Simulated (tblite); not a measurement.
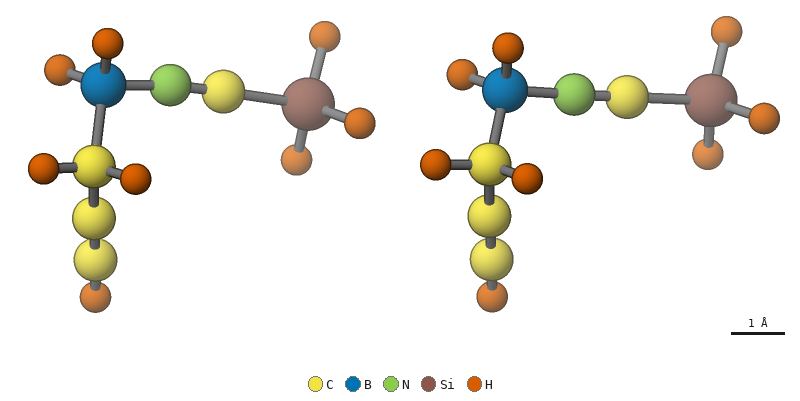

Two geometries of C$_{4}$H$_{8}$BNSi, drawn at one scale. One is the start of a relaxation, the other its converged end. Style: ball-and-stick. Shown at a tilt.

All numbers below come from GFN2-xTB geometry optimisation, gas phase in tblite 0.8.0. 

Question: Which geometry has the lower energy?

Answer: The left one is the relaxed one. After 79 geometry steps the energy has fallen by 0.268 eV. An H atom moves most after the best rigid fit: 0.29 Å. By element the largest moves are H 0.29 Å, N 0.19 Å, C 0.13 Å, Si 0.10 Å, B 0.10 Å. Among the contacts that change: B–C 1.578 → 1.663 Å, B–N 1.496 → 1.447 Å, C–H 1.125 → 1.092 Å, C–C 1.231 → 1.199 Å. Among the angles between lasting bonds that change: H–Si–H 107.7° → 112.5°, B–N–C 178.6° → 173.9°, C–C–B 108.1° → 112.6°. Cost: 0.48 s on 1 thread of Arm Neoverse V1 (shared host).
